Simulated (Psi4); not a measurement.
## Energy and gradient calculation of CF₂NSi (charge +1)

- system: CF₂NSi, charge +1
- method: HF/3-21G, RHF (Psi4 1.11)

The geometry is that of the parent species in another charge or spin state. The geometry comes from this level: PBE0-D4/def2-TZVP.

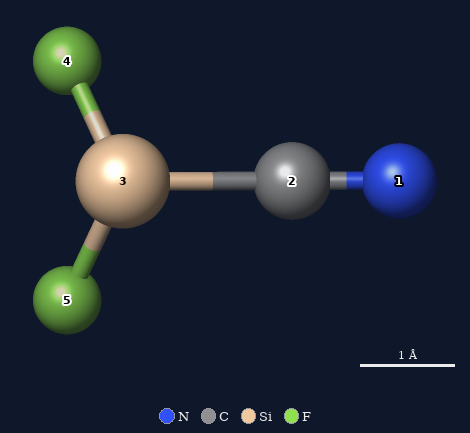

Figure 1. The structure as given in the input (ball-and-stick view, seen on its broad side; atoms are numbered from 1 in the order of the input).

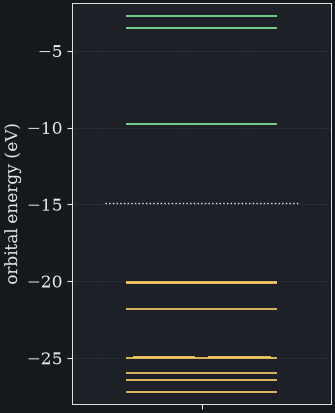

Figure 2. Orbital energies near the frontier; the dotted line parts filled from empty levels, and levels within 0.02 eV of each other stand side by side. Highest filled −20.03 eV, lowest empty −9.74 eV, 10.29 eV apart.

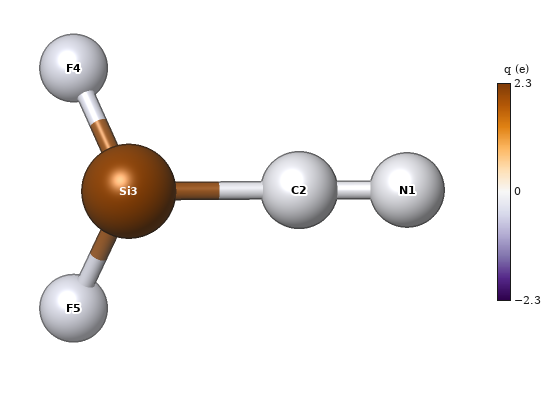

Figure 3. Mulliken charges, as the colour of each atom (ball-and-stick view, seen on its broad side; atoms are numbered from 1 in the order of the input). By element: N −0.17, C −0.20, Si +2.15 and F −0.39 e.

The input and output of the run follow.

## Input file (calc.in)
```
memory 2200 MB

molecule {
  1 1
  N      1.426100    -1.103800     1.364300
  C      0.743000    -0.566400     0.607500
  Si    -0.192800     0.214100    -0.773500
  F     -1.655600    -0.382400    -0.757500
  F     -0.270900     1.764900    -0.482300
  units angstrom
  symmetry c1
  no_reorient
  no_com
}

set puream true
set e_convergence 1e-09
set d_convergence 1e-08
set scf_type pk

energy_value, wavefunction = gradient("scf/3-21G", return_wfn=True)
oeprop(wavefunction, "MAYER_INDICES", "DIPOLE", "MULLIKEN_CHARGES", title="SCF")
print_variables()
```

Command:
```bash
psi4 calc.in calc.out -n 1
```

## What the program printed
```
Psi4 1.11 release

gradient() will perform analytic gradient computation.

   => Loading Basis Set <=

    Name: 3-21G
    Role: ORBITAL
    Keyword: BASIS

         ---------------------------------------------------------
                                   SCF
                              RHF Reference
                        1 Threads,   2098 MiB Core
         ---------------------------------------------------------

  ==> Geometry <==

    Molecular point group: c1
    Full point group: C1

    Geometry (in Angstrom), charge = 1, multiplicity = 1:

       Center              X                  Y                   Z               Mass
    ------------   -----------------  -----------------  -----------------  -----------------
         N            1.426100000000    -1.103800000000     1.364300000000    14.003074004430
         C            0.743000000000    -0.566400000000     0.607500000000    12.000000000000
         SI          -0.192800000000     0.214100000000    -0.773500000000    27.976926534650
         F           -1.655600000000    -0.382400000000    -0.757500000000    18.998403162730
         F           -0.270900000000     1.764900000000    -0.482300000000    18.998403162730

  Running in c1 symmetry.

  Rotational constants: A =      0.23988  B =      0.09712  C =      0.07369 [cm^-1]
  Rotational constants: A =   7191.52325  B =   2911.58487  C =   2209.04126 [MHz]
  Nuclear repulsion =  200.026103011271260

  Charge       = 1
  Multiplicity = 1
  Electrons    = 44
  Nalpha       = 22
  Nbeta        = 22

  ==> Algorithm <==

  SCF Algorithm Type is PK.
  DIIS enabled.
  MOM disabled.
  Fractional occupation disabled.
  Guess Type is SAD.
  Energy threshold   = 1.00e-09
  Density threshold  = 1.00e-08
  Integral threshold = 1.00e-12

  ==> Primary Basis <==

  Basis Set: 3-21G
    Blend: 3-21G
    Number of shells: 27
    Number of basis functions: 49
    Number of Cartesian functions: 49
    Spherical Harmonics?: true
    Max angular momentum: 1

  ==> Integral Setup <==

  Using in-core PK algorithm.
   Calculation information:
      Number of atoms:                   5
      Number of AO shells:              27
      Number of primitives:             51
      Number of atomic orbitals:        49
      Number of basis functions:        49

      Integral cutoff                 1.00e-12
      Number of threads:                 1

  Performing in-core PK
  Using 1501850 doubles for integral storage.
  We computed 55062 shell quartets total.
  Whereas there are 71631 unique shell quartets.

  ==> DiskJK: Disk-Based J/K Matrices <==

    J tasked:                  Yes
    K tasked:                  Yes
    wK tasked:                  No
    Memory [MiB]:             1573
    Schwarz Cutoff:          1E-12

  Minimum eigenvalue in the overlap matrix is 1.3048626572E-02.
  Reciprocal condition number of the overlap matrix is 3.8737857226E-03.
    Using symmetric orthogonalization.

  ==> Pre-Iterations <==

  SCF Guess: Superposition of Atomic Densities via on-the-fly atomic UHF (no occupation information).

   -------------------------
    Irrep   Nso     Nmo
   -------------------------
     A         49      49
   -------------------------
    Total      49      49
   -------------------------

  ==> Iterations <==

                        Total Energy        Delta E     RMS |[F,P]|

   @RHF iter SAD:  -575.72976946871734   -5.75730e+02   0.00000e+00
   @RHF iter   1:  -576.54840557371688   -8.18636e-01   1.01345e-02 DIIS/ADIIS
   @RHF iter   2:  -576.62346230547041   -7.50567e-02   9.15210e-03 DIIS/ADIIS
   @RHF iter   3:  -576.69579675132047   -7.23344e-02   1.12513e-03 DIIS/ADIIS
   @RHF iter   4:  -576.69746413734595   -1.66739e-03   6.92496e-04 DIIS/ADIIS
   @RHF iter   5:  -576.69804670550252   -5.82568e-04   1.32686e-04 DIIS/ADIIS
   @RHF iter   6:  -576.69811635062331   -6.96451e-05   4.41052e-05 DIIS
   @RHF iter   7:  -576.69812619344418   -9.84282e-06   1.96583e-05 DIIS
   @RHF iter   8:  -576.69812919101150   -2.99757e-06   1.00001e-05 DIIS
   @RHF iter   9:  -576.69813025934548   -1.06833e-06   3.47633e-06 DIIS
   @RHF iter  10:  -576.69813038442589   -1.25080e-07   9.58134e-07 DIIS
   @RHF iter  11:  -576.69813039143730   -7.01141e-09   1.92498e-07 DIIS
   @RHF iter  12:  -576.69813039165990   -2.22599e-10   4.66930e-08 DIIS
   @RHF iter  13:  -576.69813039167082   -1.09139e-11   1.48398e-08 DIIS
   @RHF iter  14:  -576.69813039167070    1.13687e-13   5.56586e-09 DIIS
  Energy and wave function converged.

  ==> Post-Iterations <==

    Orbital Energies [Eh]
    ---------------------

    Doubly Occupied:

       1A    -68.834353     2A    -26.474457     3A    -26.473943
       4A    -15.807560     5A    -11.482684     6A     -6.614957
       7A     -4.712175     8A     -4.712044     9A     -4.710881
      10A     -1.899900    11A     -1.876517    12A     -1.509425
      13A     -1.104807    14A     -0.999301    15A     -0.971565
      16A     -0.954927    17A     -0.919374    18A     -0.915279
      19A     -0.915268    20A     -0.802112    21A     -0.738925
      22A     -0.736221

    Virtual:

      23A     -0.357939    24A     -0.128738    25A     -0.100114
      26A      0.007498    27A      0.038745    28A      0.054009
      29A      0.100565    30A      0.158547    31A      0.294676
      32A      0.301456    33A      0.583334    34A      0.755462
      35A      0.764065    36A      0.934662    37A      1.230531
      38A      1.232751    39A      1.233590    40A      1.434098
      41A      1.921630    42A      1.954923    43A      1.993712
      44A      2.091544    45A      2.116129    46A      2.173940
      47A      2.746362    48A      3.342546    49A      3.651826

    Final Occupation by Irrep:
              A
    DOCC [    22 ]
    NA   [    22 ]
    NB   [    22 ]

  @RHF Final Energy:  -576.69813039167070

   => Energetics <=

    Nuclear Repulsion Energy =            200.0261030112712604
    One-Electron Energy =               -1185.1151159158612245
    Two-Electron Energy =                 408.3908825129192905
    Total Energy =                       -576.6981303916707020

Computation Completed

Properties will be evaluated at   0.000000,   0.000000,   0.000000 [a0]

Properties computed using the SCF density matrix

 Multipole Moments:

 ------------------------------------------------------------------------------------
     Multipole            Electronic (a.u.)      Nuclear  (a.u.)        Total (a.u.)
 ------------------------------------------------------------------------------------

 L = 1.  Multiply by 2.5417464519 to convert [e a0] to [Debye]
 Dipole X            :         11.0098781          -10.5767971            0.4330809
 Dipole Y            :         -8.1374820            8.1539793            0.0164972
 Dipole Z            :         14.1690133          -16.6146611           -2.4456478
 Magnitude           :                                                    2.4837520

 ------------------------------------------------------------------------------------

	total time  =          0 seconds =       0.00 minutes

         ------------------------------------------------------------
                                   SCF GRAD
         ------------------------------------------------------------

  ==> Geometry <==

    Molecular point group: c1
    Full point group: C1

    Geometry (in Angstrom), charge = 1, multiplicity = 1:

       Center              X                  Y                   Z               Mass
    ------------   -----------------  -----------------  -----------------  -----------------
         N            1.426100000000    -1.103800000000     1.364300000000    14.003074004430
         C            0.743000000000    -0.566400000000     0.607500000000    12.000000000000
         SI          -0.192800000000     0.214100000000    -0.773500000000    27.976926534650
         F           -1.655600000000    -0.382400000000    -0.757500000000    18.998403162730
         F           -0.270900000000     1.764900000000    -0.482300000000    18.998403162730

  Nuclear repulsion =  200.026103011271260

  ==> Basis Set <==

  Basis Set: 3-21G
    Blend: 3-21G
    Number of shells: 27
    Number of basis functions: 49
    Number of Cartesian functions: 49
    Spherical Harmonics?: true
    Max angular momentum: 1

  ==> DirectJKGrad: Integral-Direct SCF Gradients <==

    Gradient:                    1
    J tasked:                  Yes
    K tasked:                  Yes
    wK tasked:                  No
    Integrals threads:           1
    Schwarz Cutoff:          1E-12

  -Total Gradient:
     Atom            X                  Y                   Z
    ------   -----------------  -----------------  -----------------
       1        0.019111519288    -0.013345598646     0.008019795516
       2       -0.030000322580     0.015048341524     0.033435172923
       3        0.021474203229    -0.000805786918    -0.101772790032
       4       -0.002189442598     0.004357168321     0.030775484414
       5       -0.008395957340    -0.005254124282     0.029542337181

	total time  =          0 seconds =       0.00 minutes

Properties will be evaluated at   0.000000,   0.000000,   0.000000 [a0]

Properties computed using the SCF density matrix

 Multipole Moments:

 ------------------------------------------------------------------------------------
     Multipole            Electronic (a.u.)      Nuclear  (a.u.)        Total (a.u.)
 ------------------------------------------------------------------------------------

 L = 1.  Multiply by 2.5417464519 to convert [e a0] to [Debye]
 Dipole X            :         11.0098781          -10.5767971            0.4330809
 Dipole Y            :         -8.1374820            8.1539793            0.0164972
 Dipole Z            :         14.1690133          -16.6146611           -2.4456478
 Magnitude           :                                                    2.4837520

 ------------------------------------------------------------------------------------
  Mulliken Charges: (a.u.)
   Center  Symbol    Alpha    Beta     Spin     Total
       1     N     3.58678  3.58678  0.00000 -0.17356
       2     C     3.09826  3.09826  0.00000 -0.19651
       3    SI     5.92708  5.92708  0.00000  2.14585
       4     F     4.69394  4.69394  0.00000 -0.38789
       5     F     4.69394  4.69394  0.00000 -0.38788

   Total alpha = 22.00000, Total beta = 22.00000, Total charge =  1.00000

  Mayer Bond Indices:

  Irrep: 1 Size: 5 x 5

                 1                   2                   3                   4                   5

    1     0.00000000000000     2.64814741210427     0.06683821474680     0.00981505998242     0.00981533148623
    2     2.64814741210427     0.00000000000000     0.75731387755517     0.02223969605101     0.02223650029577
    3     0.06683821474680     0.75731387755517     0.00000000000000     0.94780320490280     0.94781312821589
    4     0.00981505998242     0.02223969605101     0.94780320490280     0.00000000000000     0.03459343140604
    5     0.00981533148623     0.02223650029577     0.94781312821589     0.03459343140604     0.00000000000000

  Atomic Valences:

 #  #
 Irrep: 1
      1:    2.734616018319725
      2:    3.449937486006224
      3:    2.719768425420666
      4:    1.014451392342277
      5:    1.014458391403931

  Variable Map:
  ----------------------------------------------------------------------------
  "CURRENT ENERGY"           =>    -576.698130391671
  "CURRENT REFERENCE ENERGY" =>    -576.698130391671
  "DD SOLVATION ENERGY"      =>       0.000000000000
  "HF KINETIC ENERGY"        =>     574.830892114785
  "HF POTENTIAL ENERGY"      =>   -1151.529022506455
  "HF TOTAL ENERGY"          =>    -576.698130391671
  "HF VIRIAL RATIO"          =>       2.003248326251
  "NUCLEAR REPULSION ENERGY" =>     200.026103011271
  "ONE-ELECTRON ENERGY"      =>   -1185.115115915861
  "PCM POLARIZATION ENERGY"  =>       0.000000000000
  "PE ENERGY"                =>       0.000000000000
  "SCF ITERATION ENERGY"     =>    -576.698130391671
  "SCF ITERATIONS"           =>      14.000000000000
  "SCF TOTAL ENERGY"         =>    -576.698130391671
  "TWO-ELECTRON ENERGY"      =>     408.390882512919

  Array Variable Map:
  ----------------------------------------------------------------------------
  "CURRENT DIPOLE"           =>       0.433080940675 ... -2.445647752021 1 by 3
  "CURRENT GRADIENT"         =>       0.019111519288 ... 0.029542337181 5 by 3
  "HF TOTAL GRADIENT"        =>       0.019111519288 ... 0.029542337181 5 by 3
  "SCF DIPOLE"               =>       0.433080940675 ... -2.445647752021 1 by 3
  "SCF TOTAL ENERGIES"       =>    -575.729769468717 ... -576.698130391671 1 by 15
  "SCF TOTAL GRADIENT"       =>       0.019111519288 ... 0.029542337181 5 by 3

    Psi4 run time: 0:00:00.64
```

## Key numbers

| quantity | value |
| --- | --- |
| outcome | converged |
| total energy | −576.698130 hartree |
| basis functions | 49 |
| largest force | 5.349 eV/Å |
| HOMO | −20.03 eV |
| LUMO | −9.74 eV |
| hardware | 1 thread of Intel Xeon (Granite Rapids), 64 GiB of memory available, shared host |
| wall time | 1.4 s |
| peak memory | 0.19 GiB |
